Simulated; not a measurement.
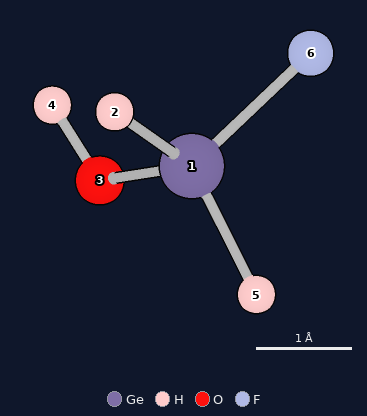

The starting structure (ball-and-stick view, seen at a tilt; atoms are numbered from 1 in the order of the input). Sticks mark near contacts.

**Molecular dynamics of GeH$_{3}$OF (part 1 of 2)**

The run: molecular dynamics of GeH$_{3}$OF. Method and program: RKS B3LYP/def2-TZVP.

One setting was made poor on purpose. It belongs to a series of runs on one base structure; here: dynamics from the start. Figures and captions count atoms from 1; the log counts them from 0 in places.

The input
```yaml
crystal:
  periodic: [false, false, false]
  atoms:
    - { symbol: Ge, position_ang: [-0.012079, 0.023633, 0.00054] }
    - { symbol: H, position_ang: [0.075775, -0.128226, 1.525831] }
    - { symbol: O, position_ang: [1.579935, -0.063736, -0.772117] }
    - { symbol: H, position_ang: [2.112718, -0.813066, -0.486168] }
    - { symbol: H, position_ang: [-0.681027, 1.280778, -0.550026] }
    - { symbol: F, position_ang: [-0.942022, -1.357583, -0.53916] }
basis:
  gaussian: { orbitals: def2-TZVP }
hamiltonian:
  xc: b3lyp
md:
  timestep: 4.0
  n_steps: 40
  ensemble: nve
  temperature: 700.0
  initial_velocities: maxwell_boltzmann
  seed: 805497
```

Launch command:
```bash
dft run input.yaml --threads 4 --pin off --max-ram 5120MiB --backend cpu --events-out ev --progress --plain --runs-dir out
```

Log
```
Engine: dft, aarch64-unknown-linux-gnu
Functional definition: B3LYP
  parameter a0 = 0.2
  parameter ax = 0.72
  parameter ac = 0.81
  exchange = (1 - a0 - ax)*slater_x + ax*b88_x + a0*exact_x
  correlation = (1 - ac)*vwn_rpa_c + ac*lyp_c
828 factors; their error is unknown
mean field evaluation 1: about -61329.0167 eV, gradient 6.9e1 eV
mean field evaluation 2: about -61306.5241 eV, gradient 1.3e2 eV
mean field evaluation 4: about -61335.7761 eV, gradient 9.4e0 eV
mean field evaluation 8: about -61336.1222 eV, gradient 2.3e-1 eV
mean field -61336.12222400 eV, -2254.0609166150 hartree, gradient 5.1e-5 eV, S^2 0.000000; 0 other end points of the search recorded, 0 dependent functions left out
the calculation of the forces begins
reference -61336.12243320 eV, -2254.0609243032 hartree; 26, 26 occupied and 102, 102 virtual orbitals, 828 factors
md step     0: t =     0.00 fs  T =   700.0 K  F+E_penalty+E_count = -61336.12222400 eV  E_kin = 0.361928 eV  conserved = -61335.76029600 eV  (26 SCF iters)
these checks for a lower state are left out or cut short: starts, cluster_reference, orbital_swaps, neighbouring_geometries, increment
828 factors; their error is unknown
mean field evaluation 16: about -61334.9738 eV, gradient 1.1e1 eV
mean field -61335.40447096 eV, -2254.0345396775 hartree, gradient 7.6e-6 eV, S^2 0.000000; 0 other end points of the search recorded, 0 dependent functions left out
[... from here on the field's lines of each further geometry are left out, up to the last ...]
md step     1: t =     4.00 fs  T =   769.4 K  F+E_penalty+E_count = -61335.40447096 eV  E_kin = 0.397836 eV  conserved = -61335.00663490 eV  (30 SCF iters)
md step     2: t =     8.00 fs  T =  9195.3 K  F+E_penalty+E_count = -61333.40876539 eV  E_kin = 4.754353 eV  conserved = -61328.65441245 eV  (35 SCF iters)
md step     3: t =    12.00 fs  T = 34180.4 K  F+E_penalty+E_count = -61327.21142359 eV  E_kin = 17.672620 eV  conserved = -61309.53880350 eV  (62 SCF iters)
md step     4: t =    16.00 fs  T = 33069.1 K  F+E_penalty+E_count = -61326.95552298 eV  E_kin = 17.098073 eV  conserved = -61309.85744992 eV  (50 SCF iters)
md step     5: t =    20.00 fs  T = 34557.5 K  F+E_penalty+E_count = -61327.79817357 eV  E_kin = 17.867617 eV  conserved = -61309.93055678 eV  (46 SCF iters)
md step     6: t =    24.00 fs  T = 33981.2 K  F+E_penalty+E_count = -61325.75375035 eV  E_kin = 17.569662 eV  conserved = -61308.18408856 eV  (47 SCF iters)
md step     7: t =    28.00 fs  T = 49041.3 K  F+E_penalty+E_count = -61326.15896171 eV  E_kin = 25.356289 eV  conserved = -61300.80267263 eV  (56 SCF iters)
md step     8: t =    32.00 fs  T = 47818.8 K  F+E_penalty+E_count = -61325.79241004 eV  E_kin = 24.724247 eV  conserved = -61301.06816333 eV  (49 SCF iters)
md step     9: t =    36.00 fs  T = 48019.7 K  F+E_penalty+E_count = -61325.92358824 eV  E_kin = 24.828105 eV  conserved = -61301.09548280 eV  (41 SCF iters)
md step    10: t =    40.00 fs  T = 48250.3 K  F+E_penalty+E_count = -61326.04924035 eV  E_kin = 24.947348 eV  conserved = -61301.10189227 eV  (35 SCF iters)
md step    11: t =    44.00 fs  T = 48214.8 K  F+E_penalty+E_count = -61326.02936711 eV  E_kin = 24.928955 eV  conserved = -61301.10041199 eV  (41 SCF iters)
md step    12: t =    48.00 fs  T = 47962.9 K  F+E_penalty+E_count = -61325.89063642 eV  E_kin = 24.798737 eV  conserved = -61301.09189990 eV  (46 SCF iters)
md step    13: t =    52.00 fs  T = 47810.7 K  F+E_penalty+E_count = -61325.80902863 eV  E_kin = 24.720042 eV  conserved = -61301.08898710 eV  (37 SCF iters)
md step    14: t =    56.00 fs  T = 47750.0 K  F+E_penalty+E_count = -61325.79256985 eV  E_kin = 24.688658 eV  conserved = -61301.10391202 eV  (36 SCF iters)
md step    15: t =    60.00 fs  T = 47617.9 K  F+E_penalty+E_count = -61325.71320913 eV  E_kin = 24.620346 eV  conserved = -61301.09286358 eV  (38 SCF iters)
md step    16: t =    64.00 fs  T = 47515.0 K  F+E_penalty+E_count = -61325.65555540 eV  E_kin = 24.567134 eV  conserved = -61301.08842108 eV  (38 SCF iters)
md step    17: t =    68.00 fs  T = 47666.8 K  F+E_penalty+E_count = -61325.73539634 eV  E_kin = 24.645623 eV  conserved = -61301.08977287 eV  (36 SCF iters)
md step    18: t =    72.00 fs  T = 48059.0 K  F+E_penalty+E_count = -61325.94971900 eV  E_kin = 24.848436 eV  conserved = -61301.10128315 eV  (41 SCF iters)
md step    19: t =    76.00 fs  T = 48195.1 K  F+E_penalty+E_count = -61326.03928237 eV  E_kin = 24.918789 eV  conserved = -61301.12049356 eV  (40 SCF iters)
md step    20: t =    80.00 fs  T = 47882.6 K  F+E_penalty+E_count = -61325.85305974 eV  E_kin = 24.757203 eV  conserved = -61301.09585706 eV  (41 SCF iters)
md step    21: t =    84.00 fs  T = 47656.4 K  F+E_penalty+E_count = -61325.72948389 eV  E_kin = 24.640267 eV  conserved = -61301.08921657 eV  (40 SCF iters)
md step    22: t =    88.00 fs  T = 47653.8 K  F+E_penalty+E_count = -61325.73308776 eV  E_kin = 24.638935 eV  conserved = -61301.09415284 eV  (37 SCF iters)
md step    23: t =    92.00 fs  T = 47531.0 K  F+E_penalty+E_count = -61325.67548026 eV  E_kin = 24.575406 eV  conserved = -61301.10007394 eV  (38 SCF iters)
md step    24: t =    96.00 fs  T = 47284.5 K  F+E_penalty+E_count = -61325.53847568 eV  E_kin = 24.447967 eV  conserved = -61301.09050859 eV  (38 SCF iters)
md step    25: t =   100.00 fs  T = 47148.2 K  F+E_penalty+E_count = -61325.45554279 eV  E_kin = 24.377483 eV  conserved = -61301.07805935 eV  (39 SCF iters)
md step    26: t =   104.00 fs  T = 47336.9 K  F+E_penalty+E_count = -61325.56962115 eV  E_kin = 24.475083 eV  conserved = -61301.09453779 eV  (37 SCF iters)
md step    27: t =   108.00 fs  T = 47732.1 K  F+E_penalty+E_count = -61325.77626203 eV  E_kin = 24.679399 eV  conserved = -61301.09686306 eV  (36 SCF iters)
md step    28: t =   112.00 fs  T = 48048.9 K  F+E_penalty+E_count = -61325.96192337 eV  E_kin = 24.843191 eV  conserved = -61301.11873248 eV  (35 SCF iters)
md step    29: t =   116.00 fs  T = 47964.9 K  F+E_penalty+E_count = -61325.89903428 eV  E_kin = 24.799777 eV  conserved = -61301.09925729 eV  (35 SCF iters)
md step    30: t =   120.00 fs  T = 47823.3 K  F+E_penalty+E_count = -61325.80757283 eV  E_kin = 24.726584 eV  conserved = -61301.08098887 eV  (34 SCF iters)
md step    31: t =   124.00 fs  T = 47852.8 K  F+E_penalty+E_count = -61325.85464589 eV  E_kin = 24.741811 eV  conserved = -61301.11283506 eV  (35 SCF iters)
md step    32: t =   128.00 fs  T = 47641.9 K  F+E_penalty+E_count = -61325.72289936 eV  E_kin = 24.632751 eV  conserved = -61301.09014884 eV  (35 SCF iters)
md step    33: t =   132.00 fs  T = 47325.5 K  F+E_penalty+E_count = -61325.55311614 eV  E_kin = 24.469193 eV  conserved = -61301.08392266 eV  (37 SCF iters)
md step    34: t =   136.00 fs  T = 47229.6 K  F+E_penalty+E_count = -61325.49687417 eV  E_kin = 24.419573 eV  conserved = -61301.07730097 eV  (38 SCF iters)
md step    35: t =   140.00 fs  T = 47548.2 K  F+E_penalty+E_count = -61325.66686432 eV  E_kin = 24.584314 eV  conserved = -61301.08255026 eV  (38 SCF iters)
md step    36: t =   144.00 fs  T = 47961.9 K  F+E_penalty+E_count = -61325.91198816 eV  E_kin = 24.798216 eV  conserved = -61301.11377210 eV  (41 SCF iters)
md step    37: t =   148.00 fs  T = 48001.9 K  F+E_penalty+E_count = -61325.92906183 eV  E_kin = 24.818921 eV  conserved = -61301.11014085 eV  (57 SCF iters)
md step    38: t =   152.00 fs  T = 47840.9 K  F+E_penalty+E_count = -61325.82458324 eV  E_kin = 24.735637 eV  conserved = -61301.08894654 eV  (41 SCF iters)
md step    39: t =   156.00 fs  T = 47921.0 K  F+E_penalty+E_count = -61325.86448989 eV  E_kin = 24.777070 eV  conserved = -61301.08741959 eV  (41 SCF iters)
the calculation of the forces begins
reference -61325.91284546 eV, -2253.6857288741 hartree; 26, 26 occupied and 102, 102 virtual orbitals, 828 factors
828 factors; their error is unknown
mean field -61325.91242558 eV, -2253.6857134436 hartree, gradient 2.7e-5 eV, S^2 0.000000; 1 other end points of the search recorded, 0 dependent functions left out
the calculation of the forces begins
reference -61325.91284546 eV, -2253.6857288741 hartree; 26, 26 occupied and 102, 102 virtual orbitals, 828 factors
md step    40: t =   160.00 fs  T = 47967.6 K  F+E_penalty+E_count = -61325.91242558 eV  E_kin = 24.801179 eV  conserved = -61301.11124701 eV  (58 SCF iters)
```

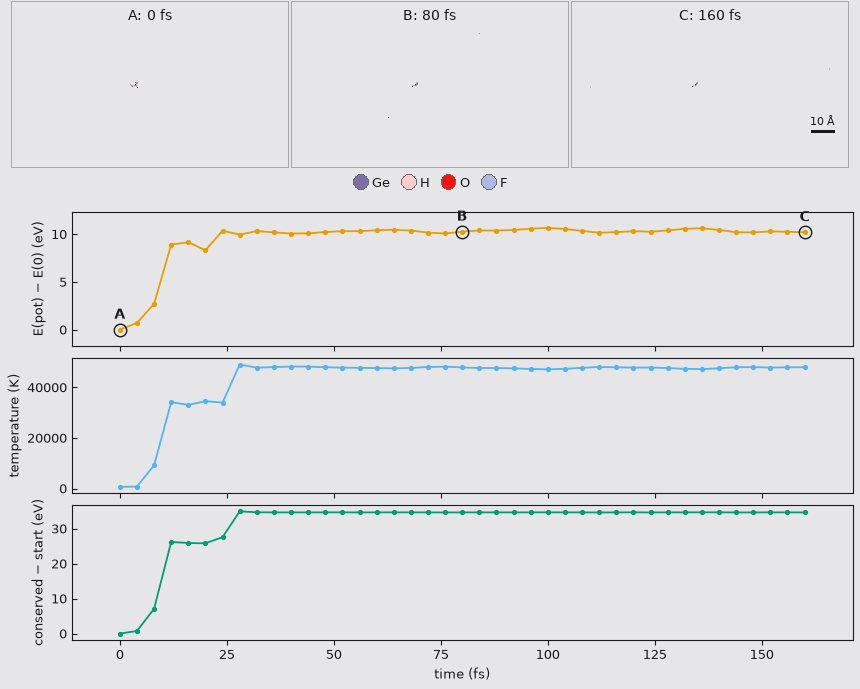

Frames of the molecular dynamics (ball-and-stick, seen at a tilt) above the curves, on which the letters mark them. The trajectory kept here has 41 frames over 160 fs. The temperature starts at 700 K, ranges from 700 to 49041 K and averages 47684 K over the second half. The potential energy ends 10.210 eV above its first value. The conserved quantity stays within 35 eV. After an unweighted best fit of the last frame on the first, the root-mean-square displacement is 39.63 Å, and H4 has moved furthest (77.50 Å).

```
Total energy: -61325.91284546 eV, -2253.6857288741 hartree
Atom 0 at     0.256216     0.208586    -0.526346 Å, force    -0.523549    -1.336706    -1.080498 eV/Å
Atom 1 at     0.921846     0.394033    -1.959378 Å, force    -0.113812    -0.253939     0.962674 eV/Å
Atom 2 at    -0.610466     1.227645     0.392699 Å, force     0.099228     0.420088     0.382656 eV/Å
Atom 3 at    29.335500   -73.435442    29.802623 Å, force    -0.000034     0.000067    -0.000020 eV/Å
Atom 4 at   -30.591692    43.064474   -12.661108 Å, force     0.000036    -0.000062     0.000021 eV/Å
Atom 5 at    -0.025392    -1.543650    -0.285360 Å, force     0.538130     1.170551    -0.264834 eV/Å
Dipole moment:     0.552708    -0.007573    -0.551758 e Å
```

Trajectory as extended XYZ (Å, eV, eV/Å), 41 frames, from step=0 to step=40
```
6
Properties=species:S:1:pos:R:3:forces:R:3 step=0 time_fs=0.0 energy=-61336.12222 temperature=700.0
Ge   -0.0121    0.0236    0.0005    0.0040  -0.0058  -0.0011
H     0.0758   -0.1282    1.5258   -0.0014   0.0015   0.0033
O     1.5799   -0.0637   -0.7721   -0.0009   0.0018  -0.0005
H     2.1127   -0.8131   -0.4862    0.0009  -0.0004  -0.0004
H    -0.6810    1.2808   -0.5500   -0.0011   0.0027  -0.0008
F    -0.9420   -1.3576   -0.5392   -0.0014   0.0003  -0.0005
6
Properties=species:S:1:pos:R:3:forces:R:3 step=1 time_fs=4.0 energy=-61335.40447 temperature=769.4
Ge   -0.0058    0.0259   -0.0040    1.4290  -4.9015   1.8729
H     0.0756   -0.1212    1.4960    0.0927  -0.2147   0.4866
O     1.5683   -0.0450   -0.7652    1.1762  -2.0106   0.6898
H     1.9621   -0.8874   -0.3855   -0.1130   1.4653  -0.9591
H    -0.5545    1.1373   -0.4271   -2.8558   5.3110  -2.1767
F    -0.9551   -1.3708   -0.5378    0.2709   0.3504   0.0864
6
Properties=species:S:1:pos:R:3:forces:R:3 step=2 time_fs=8.0 energy=-61333.40877 temperature=9195.3
Ge    0.0036    0.0177   -0.0046   -3.4474   2.9499  -0.4048
H     0.0896   -0.1471    1.5407   -0.0266   0.0246  -0.2883
O     1.5680   -0.0457   -0.7517   -4.4308  13.2041  -6.2429
H     1.7941   -0.7373   -0.4317    6.0387 -14.0796   5.7919
H    -0.8654    1.8072   -0.6375    1.2803  -2.8512   0.9791
F    -0.9660   -1.3811   -0.5358    0.5858   0.7523   0.1649
6
Properties=species:S:1:pos:R:3:forces:R:3 step=3 time_fs=12.0 energy=-61327.21142 temperature=34180.4
Ge    0.0057    0.0158   -0.0060   -0.5344   0.3099  -0.4672
H     0.0995   -0.1691    1.5412   -0.3579   0.3562  -0.3266
O     1.5250    0.0810   -0.7984   -0.1843  -0.2966   0.1803
H     2.5510   -2.7436    0.4091   -0.1758   0.5349  -0.2628
H    -0.9802    2.0405   -0.6979    0.8932  -1.9539   0.6533
F    -0.9722   -1.3853   -0.5324    0.3593   1.0496   0.2230
6
Properties=species:S:1:pos:R:3:forces:R:3 step=4 time_fs=16.0 energy=-61326.95552 temperature=33069.1
Ge    0.0066    0.0146   -0.0085   -0.4072   0.5426  -1.3942
H     0.0547   -0.1367    1.4917   -0.2340   0.2039   0.5273
O     1.4802    0.2049   -0.8434   -0.4857   0.0839   0.0987
H     3.2809   -4.6679    1.2097   -0.0185   0.0449  -0.0221
H    -0.9583    1.9745   -0.6583    0.7979  -1.8404   0.6098
F    -0.9754   -1.3810   -0.5272    0.3475   0.9651   0.1804
6
Properties=species:S:1:pos:R:3:forces:R:3 step=5 time_fs=20.0 energy=-61327.79817 temperature=34557.5
Ge    0.0066    0.0145   -0.0138   -1.3447   1.3498  -0.4711
H    -0.0260   -0.0730    1.5230    0.0629  -0.0074  -0.0357
O     1.4307    0.3295   -0.8874    0.1739  -0.1419  -0.0782
H     4.0081   -6.5853    2.0069   -0.0082   0.0185  -0.0081
H    -0.8141    1.6266   -0.5253    0.7393  -1.8294   0.5224
F    -0.9758   -1.3688   -0.5205    0.3769   0.6104   0.0707
6
Properties=species:S:1:pos:R:3:forces:R:3 step=6 time_fs=24.0 energy=-61325.75375 temperature=33981.2
Ge    0.0038    0.0173   -0.0202    5.9879 -11.7367   4.4500
H    -0.0971   -0.0105    1.5488    0.5381  -0.4092  -0.2417
O     1.3829    0.4528   -0.9322    0.9989  -0.5319  -0.1748
H     4.7339   -8.4999    2.8028   -0.0053   0.0122  -0.0051
H    -0.5567    0.9986   -0.3123   -7.8415  12.8154  -3.9487
F    -0.9731   -1.3517   -0.5133    0.3218  -0.1497  -0.0797
6
Properties=species:S:1:pos:R:3:forces:R:3 step=7 time_fs=28.0 energy=-61326.15896 temperature=49041.3
Ge    0.0137   -0.0049   -0.0172    2.3852   1.4090  -1.0769
H    -0.0858   -0.0106    1.5376   -0.1244   0.1627  -0.4197
O     1.3447    0.5710   -0.9786   -2.4346  -0.8983   1.5188
H     5.4590  -10.4127    3.5980   -0.0029   0.0059  -0.0023
H    -1.5002    2.3332   -0.7040    0.3890  -0.6268   0.1818
F    -0.9678   -1.3358   -0.5067   -0.2123  -0.0525  -0.2017
6
Properties=species:S:1:pos:R:3:forces:R:3 step=8 time_fs=32.0 energy=-61325.79241 temperature=47818.8
Ge    0.0286   -0.0241   -0.0164    3.9502   1.8827  -2.6186
H    -0.0935    0.0142    1.4621   -0.2931   0.1773   0.9055
O     1.2830    0.6805   -1.0104   -3.0364  -1.4903   2.0922
H     6.1836  -12.3245    4.3928   -0.0018   0.0034  -0.0013
H    -2.3841    3.5719   -1.0679    0.0107  -0.0191   0.0069
F    -0.9643   -1.3203   -0.5018   -0.6297  -0.5540  -0.3847
6
Properties=species:S:1:pos:R:3:forces:R:3 step=9 time_fs=36.0 energy=-61325.92359 temperature=48019.7
Ge    0.0520   -0.0392   -0.0212    3.0487   2.3491  -0.8704
H    -0.1461    0.0661    1.5253   -0.0454   0.0034  -0.4868
O     1.1920    0.7756   -1.0220   -2.3237  -1.5894   1.7917
H     6.9079  -14.2358    5.1874   -0.0013   0.0024  -0.0008
H    -3.2664    4.8076   -1.4308    0.0012  -0.0025   0.0010
F    -0.9659   -1.3094   -0.4999   -0.6795  -0.7630  -0.4347
6
Properties=species:S:1:pos:R:3:forces:R:3 step=10 time_fs=40.0 energy=-61326.04924 temperature=48250.3
Ge    0.0819   -0.0494   -0.0278    1.2707   1.8220   0.2072
H    -0.2057    0.1186    1.5139    0.1477  -0.1488  -0.6717
O     1.0786    0.8554   -1.0163   -0.9981  -1.0521   0.8337
H     7.6320  -16.1467    5.9819   -0.0009   0.0018  -0.0006
H    -4.1485    6.0430   -1.7935    0.0009  -0.0017   0.0006
F    -0.9729   -1.3046   -0.5016   -0.4203  -0.6211  -0.3692
6
Properties=species:S:1:pos:R:3:forces:R:3 step=11 time_fs=44.0 energy=-61326.02937 temperature=48214.8
Ge    0.1144   -0.0557   -0.0340   -0.6132   0.2262   0.1443
H    -0.2426    0.1483    1.3997    0.0031  -0.1018   0.7989
O     0.9556    0.9250   -1.0026    0.5810   0.1863  -0.6820
H     8.3560  -18.0574    6.7763   -0.0007   0.0014  -0.0005
H    -5.0305    7.2781   -2.1561    0.0007  -0.0013   0.0005
F    -0.9834   -1.3049   -0.5064    0.0290  -0.3108  -0.2612
```

Timing: the B3LYP/def2-TZVP dynamics run behind this (6 atoms in its input) needed 68 s of wall time on 4 threads of Arm Neoverse N1, with a peak memory of 0.23 GiB. The host was shared, so the time is rough. The program was a development build.
